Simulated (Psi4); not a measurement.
## Run report: SiAsNH$_{6}$, single-point calculation

SiAsNH$_{6}$, computed with B3LYP/cc-pVTZ, RKS (Psi4 1.11).

The geometry comes from this level: PBE0-D4/def2-TZVP.

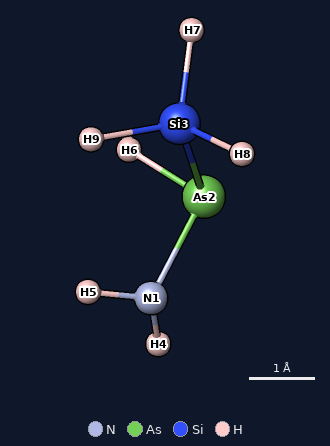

*The structure as given in the input (ball-and-stick view, seen at an oblique angle; atoms are numbered from 1 in the order of the input).*

Bond lengths as drawn: As–H 1.54 Å, As–N 1.86 Å, As–Si 2.37 Å, H–N 1.01 Å and H–Si 1.48 to 1.49 Å.

### Input file (input.in)
```
memory 1600 mb

molecule {
  0 1
  N     -2.08077744     1.35871308    -2.16487025
  As     1.38913767     0.82788902    -1.86875016
  Si     1.05314437    -2.01199140     1.56582707
  H     -2.46363595     2.44039232    -3.69309177
  H     -2.88239926     2.16241360    -0.62795599
  H      2.16203566     3.00957783    -0.11300562
  H      3.57063751    -2.25633299     2.79282624
  H      0.23413707    -4.52268153     0.61737352
  H     -0.81484990    -1.09547423     3.45933264
  units au
  symmetry c1
}

set {
  basis cc-pVTZ
  puream true
  scf_type df
  dft_radial_points 35
  dft_spherical_points 110
  df_basis_scf def2-universal-jkfit
}

e = energy("b3lyp")
```

Launched with:
```bash
psi4 -n 1 input.in input.out
```

### The program's output
```
Psi4 1.11 release

   => Loading Basis Set <=

    Name: CC-PVTZ
    Role: ORBITAL
    Keyword: BASIS

         ---------------------------------------------------------
                                   SCF
                              RKS Reference
                        1 Threads,   1525 MiB Core
         ---------------------------------------------------------

  ==> Geometry <==

    Molecular point group: c1
    Full point group: C1

    Geometry (in Bohr), charge = 0, multiplicity = 1:

       Center              X                  Y                   Z               Mass
    ------------   -----------------  -----------------  -----------------  -----------------
         N           -2.928345646163     1.159447332781    -1.155805732559    14.003074004430
         AS           0.541569463837     0.628623272781    -0.859685642559    74.921594570000
         SI           0.205576163837    -2.211257147219     2.574891587441    27.976926534650
         H           -3.311204156163     2.241126572781    -2.684027252559     1.007825032230
         H           -3.729967466163     1.963147852781     0.381108527441     1.007825032230
         H            1.314467453837     2.810312082781     0.896058897441     1.007825032230
         H            2.723069303837    -2.455598737219     3.801890757441     1.007825032230
         H           -0.613431136163    -4.721947277219     1.626438037441     1.007825032230
         H           -1.662418106163    -1.294739977219     4.468397157441     1.007825032230

  Running in c1 symmetry.

  Rotational constants: A =      0.31340  B =      0.11004  C =      0.08634 [cm^-1]
  Rotational constants: A =   9395.39943  B =   3299.04820  C =   2588.33755 [MHz]
  Nuclear repulsion =  263.492757302630423

  Charge       = 0
  Multiplicity = 1
  Electrons    = 60
  Nalpha       = 30
  Nbeta        = 30

  ==> Algorithm <==

  SCF Algorithm Type is DF.
  DIIS enabled.
  MOM disabled.
  Fractional occupation disabled.
  Guess Type is SAD.
  Energy threshold   = 1.00e-06
  Density threshold  = 1.00e-06
  Integral threshold = 1.00e-12

  ==> Primary Basis <==

  Basis Set: CC-PVTZ
    Blend: CC-PVTZ
    Number of shells: 73
    Number of basis functions: 191
    Number of Cartesian functions: 213
    Spherical Harmonics?: true
    Max angular momentum: 3

  ==> DFT Potential <==

   => LibXC <=

    Version 7.1.2

   => Composite Functional: B3LYP <=

    B3LYP Hyb-GGA Exchange-Correlation Functional

    Deriv               =              1
    GGA                 =           TRUE
    Meta                =          FALSE

    Exchange Hybrid     =           TRUE
    MP2 Hybrid          =          FALSE

   => Exchange Functionals <=

    0.0800   Slater exchange
    0.7200         Becke 88

   => Exact (HF) Exchange <=

    0.2000               HF

   => Correlation Functionals <=

    0.1900   Vosko, Wilk & Nusair (VWN5_RPA)
    0.8100   Lee, Yang & Parr

   => LibXC Density Thresholds  <==

    XC_HYB_GGA_XC_B3LYP:  1.00E-15

   => Molecular Quadrature <=

    Radial Scheme          =       TREUTLER
    Pruning Scheme         =           NONE
    Nuclear Scheme         =       TREUTLER

    Blocking Scheme        =         OCTREE
    BS radius alpha        =              1
    Pruning alpha          =              1
    Radial Points          =             35
    Spherical Points       =            110
    Total Points           =          33659
    Total Blocks           =            323
    Max Points             =            256
    Max Functions          =            191
    Weights Tolerance      =       1.00E-15

   => Loading Basis Set <=

    Name: DEF2-UNIVERSAL-JKFIT
    Role: JKFIT
    Keyword: DF_BASIS_SCF

  ==> Integral Setup <==

  DFHelper Memory: AOs need 0.164 GiB; user supplied 0.968 GiB.
  SCF_SUBTYPE=INCORE selected. In-core MEM_DF algorithm will be used.
  Using in-core AOs.

  ==> MemDFJK: Density-Fitted J/K Matrices <==

    J tasked:                   Yes
    K tasked:                   Yes
    wK tasked:                   No
    Memory [MiB]:               991
    Algorithm:                 Core
    Schwarz Cutoff:           1E-12
    Mask sparsity (%):       3.3278
    Fitting Condition:        1E-10

   => Auxiliary Basis Set <=

  Basis Set: DEF2-UNIVERSAL-JKFIT
    Blend: DEF2-UNIVERSAL-JKFIT
    Number of shells: 159
    Number of basis functions: 579
    Number of Cartesian functions: 739
    Spherical Harmonics?: true
    Max angular momentum: 5

  Cached 100.0% of DFT collocation blocks in 0.150 [GiB].

  Minimum eigenvalue in the overlap matrix is 1.3195221746E-03.
  Reciprocal condition number of the overlap matrix is 2.1442586487E-04.
    Using symmetric orthogonalization.

  ==> Pre-Iterations <==

  SCF Guess: Superposition of Atomic Densities via on-the-fly atomic UHF (no occupation information).

   -------------------------
    Irrep   Nso     Nmo
   -------------------------
     A        191     191
   -------------------------
    Total     191     191
   -------------------------

  ==> Iterations <==

                           Total Energy        Delta E     RMS |[F,P]|

   @DF-RKS iter SAD: -2580.41350526784254   -2.58041e+03   0.00000e+00
   @DF-RKS iter   1: -2582.75737207229122   -2.34387e+00   1.10380e-02 ADIIS/DIIS
   @DF-RKS iter   2: -2582.04486864654518    7.12503e-01   1.46248e-02 ADIIS/DIIS
   @DF-RKS iter   3: -2583.84041512143358   -1.79555e+00   1.41621e-03 ADIIS/DIIS
   @DF-RKS iter   4: -2583.83804443989857    2.37068e-03   1.44941e-03 ADIIS/DIIS
   @DF-RKS iter   5: -2583.87228324699345   -3.42388e-02   1.57779e-04 ADIIS/DIIS
   @DF-RKS iter   6: -2583.87281478882414   -5.31542e-04   2.78754e-05 DIIS
   @DF-RKS iter   7: -2583.87283054086583   -1.57520e-05   8.52393e-06 DIIS
   @DF-RKS iter   8: -2583.87283233724065   -1.79637e-06   1.42216e-06 DIIS
   @DF-RKS iter   9: -2583.87283238290820   -4.56675e-08   2.74199e-07 DIIS
  Energy and wave function converged.

  ==> Post-Iterations <==

   Electrons on quadrature grid:
      Ntotal   =   60.0003380654 ; deviation = 3.381e-04

    Orbital Energies [Eh]
    ---------------------

    Doubly Occupied:

       1A   -425.867062     2A    -66.134392     3A    -53.846303
       4A    -48.133358     5A    -48.132716     6A    -48.131800
       7A    -14.311085     8A     -6.995270     9A     -5.280905
      10A     -5.053920    11A     -5.051442    12A     -5.047992
      13A     -3.639643    14A     -3.638984    15A     -3.638788
      16A     -1.644171    17A     -1.643296    18A     -1.640582
      19A     -1.638476    20A     -1.637479    21A     -0.857795
      22A     -0.620194    23A     -0.523511    24A     -0.488386
      25A     -0.412333    26A     -0.359552    27A     -0.351309
      28A     -0.325123    29A     -0.267947    30A     -0.253810

    Virtual:

      31A     -0.020176    32A      0.011227    33A      0.012786
      34A      0.040131    35A      0.053211    36A      0.060269
      37A      0.079004    38A      0.102742    39A      0.155591
      40A      0.167616    41A      0.183355    42A      0.196245
      43A      0.198016    44A      0.212394    45A      0.228103
      46A      0.242841    47A      0.270672    48A      0.314991
      49A      0.318110    50A      0.332426    51A      0.338261
      52A      0.367700    53A      0.396956    54A      0.404476
      55A      0.420137    56A      0.432695    57A      0.468594
      58A      0.490080    59A      0.508335    60A      0.530402
      61A      0.545770    62A      0.580204    63A      0.610040
      64A      0.625528    65A      0.656781    66A      0.667616
      67A      0.698548    68A      0.735246    69A      0.776581
      70A      0.805397    71A      0.813724    72A      0.836986
      73A      0.846129    74A      0.891058    75A      0.937653
      76A      0.959145    77A      0.972849    78A      0.986870
      79A      1.021191    80A      1.029608    81A      1.052057
      82A      1.070886    83A      1.078538    84A      1.091284
      85A      1.153859    86A      1.178129    87A      1.208569
      88A      1.225011    89A      1.261727    90A      1.284203
      91A      1.299686    92A      1.307875    93A      1.331698
      94A      1.354586    95A      1.373150    96A      1.403946
      97A      1.435558    98A      1.451904    99A      1.461933
     100A      1.491153   101A      1.507156   102A      1.521818
     103A      1.528160   104A      1.538158   105A      1.540510
     106A      1.584980   107A      1.612112   108A      1.631716
     109A      1.677842   110A      1.712675   111A      1.731607
     112A      1.759841   113A      1.828603   114A      1.849901
     115A      1.885250   116A      1.979788   117A      2.313965
     118A      2.319226   119A      2.405993   120A      2.448191
     121A      2.532386   122A      2.590934   123A      2.799000
     124A      2.827242   125A      2.893150   126A      2.998285
     127A      3.080933   128A      3.143462   129A      3.190667
     130A      3.198386   131A      3.202552   132A      3.213907
     133A      3.258083   134A      3.263576   135A      3.277074
     136A      3.308465   137A      3.346948   138A      3.364850
     139A      3.383203   140A      3.386414   141A      3.463952
     142A      3.492200   143A      3.532394   144A      3.539501
     145A      3.552085   146A      3.570939   147A      3.582999
     148A      3.618966   149A      3.624773   150A      3.656071
     151A      3.668360   152A      3.686133   153A      3.702437
     154A      3.777719   155A      3.849411   156A      3.861481
     157A      3.887463   158A      3.891220   159A      3.917057
     160A      3.932679   161A      3.942868   162A      3.979468
     163A      4.002085   164A      4.012289   165A      4.036272
     166A      4.065180   167A      4.076431   168A      4.127397
     169A      4.186051   170A      4.199769   171A      4.200830
     172A      4.250261   173A      4.333893   174A      4.372795
     175A      4.584964   176A      4.626633   177A      4.641779
     178A      4.758039   179A      4.805616   180A      4.874923
     181A      5.043990   182A      5.369989   183A      5.409506
     184A      5.539217   185A      5.565240   186A      5.667710
     187A      5.710348   188A      5.855036   189A      5.991538
     190A      6.788430   191A     11.736880

    Final Occupation by Irrep:
              A
    DOCC [    30 ]
    NA   [    30 ]
    NB   [    30 ]

  @DF-RKS Final Energy: -2583.87283238290820

   => Energetics <=

    Nuclear Repulsion Energy =            263.4927573026304231
    One-Electron Energy =               -4119.3244250210691462
    Two-Electron Energy =                1363.0819952127765191
    DFT Exchange-Correlation Energy =     -91.1231598772461950
    Empirical Dispersion Energy =           0.0000000000000000
    VV10 Nonlocal Energy =                  0.0000000000000000
    Total Energy =                      -2583.8728323829086548

Computation Completed

Properties will be evaluated at   0.000000,   0.000000,   0.000000 [a0]

Properties computed using the SCF density matrix

 Multipole Moments:

 ------------------------------------------------------------------------------------
     Multipole            Electronic (a.u.)      Nuclear  (a.u.)        Total (a.u.)
 ------------------------------------------------------------------------------------

 L = 1.  Multiply by 2.5417464519 to convert [e a0] to [Debye]
 Dipole X            :          4.8662074           -5.0280450           -0.1618376
 Dipole Y            :          4.0295766           -3.5546002            0.4749764
 Dipole Z            :         -7.9990413            8.0780820            0.0790407
 Magnitude           :                                                    0.5079778

 ------------------------------------------------------------------------------------

	total time  =         16 seconds =       0.27 minutes

    Psi4 run time: 0:00:16.21
```

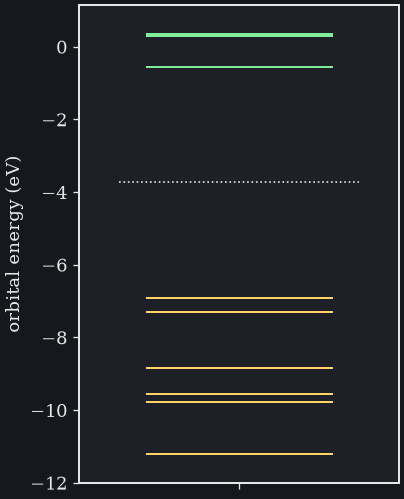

*Orbital energies near the frontier; the dotted line parts filled from empty levels, and levels within 0.02 eV of each other stand side by side.*

Highest filled −6.91 eV, lowest empty −0.55 eV, 6.36 eV apart.

### Results in brief

| quantity | value |
| --- | --- |
| outcome | converged |
| total energy | −2583.872832 hartree |
| basis functions | 191 |
| HOMO | −6.91 eV |
| LUMO | −0.55 eV |
| dipole moment | 1.29 D |
| hardware | 1 thread of Intel Xeon @ 2.50GHz (Skylake/Cascade Lake), 12 GiB of memory available, shared host |
| wall time | 18 s |
| peak memory | 0.9 GiB |
